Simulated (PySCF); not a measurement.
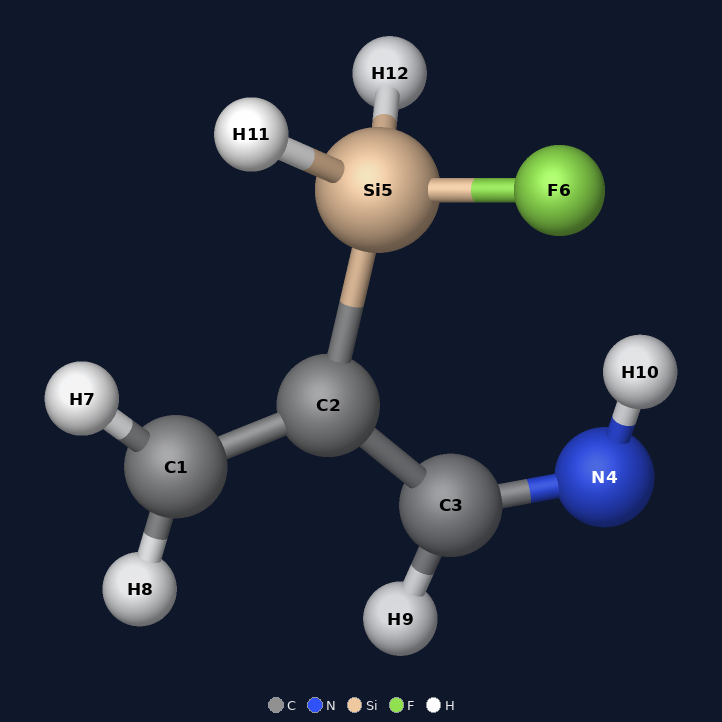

Computed geometry: PBE0-D3(BJ)/def2-SVP optimisation. No frequency run is at hand to confirm it as a minimum. Level of theory: delta-SCF UKS SCAN, pcX-2 on the ionised atom, pcseg-1 elsewhere, non-relativistic (PySCF 2.14.0).

Give the core-electron binding energies (to vacuum; p and d levels without spin–orbit splitting) of C1 1s, C2 1s, C3 1s, N4 1s, Si5 1s, Si5 2p, F6 1s.

```tsv
atom	level	binding energy (eV)
C1	1s	291.0
C2	1s	290.8
C3	1s	292.1
N4	1s	404.2
Si5	1s	1843.8
Si5	2p	108.5
F6	1s	691.8
```

Time and hardware: the PySCF run behind this (12 atoms in its input) took 56 s (wall time) on one thread of Arm Neoverse V1, with a peak memory of 0.58 GiB. The host was shared with other jobs, which can slow a run.
